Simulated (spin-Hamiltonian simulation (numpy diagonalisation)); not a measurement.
# Energy levels of Mn²⁺ in a magnetic field

Levels of a spin Hamiltonian for Mn²⁺ with the field along y. Spin S = 5/2; g = 2.0079; no zero-field splitting.

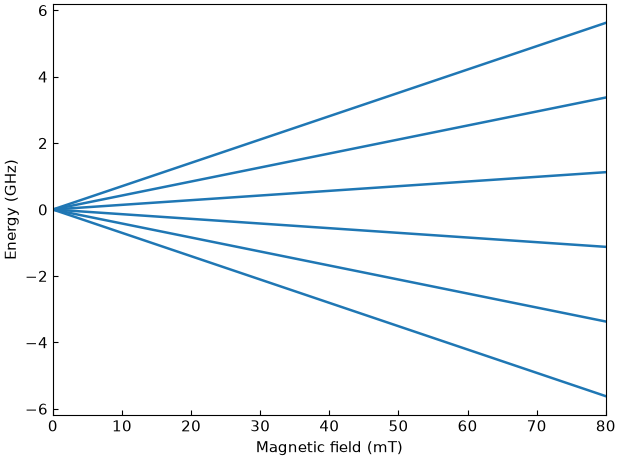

The diagram has 6 levels: 2S + 1 = 6 for the electron spin; the nucleus is left out. At zero field they coincide. No allowed transition of 9.8 GHz occurs in this range of field.

Unless a measurement is named, the values are calculated.
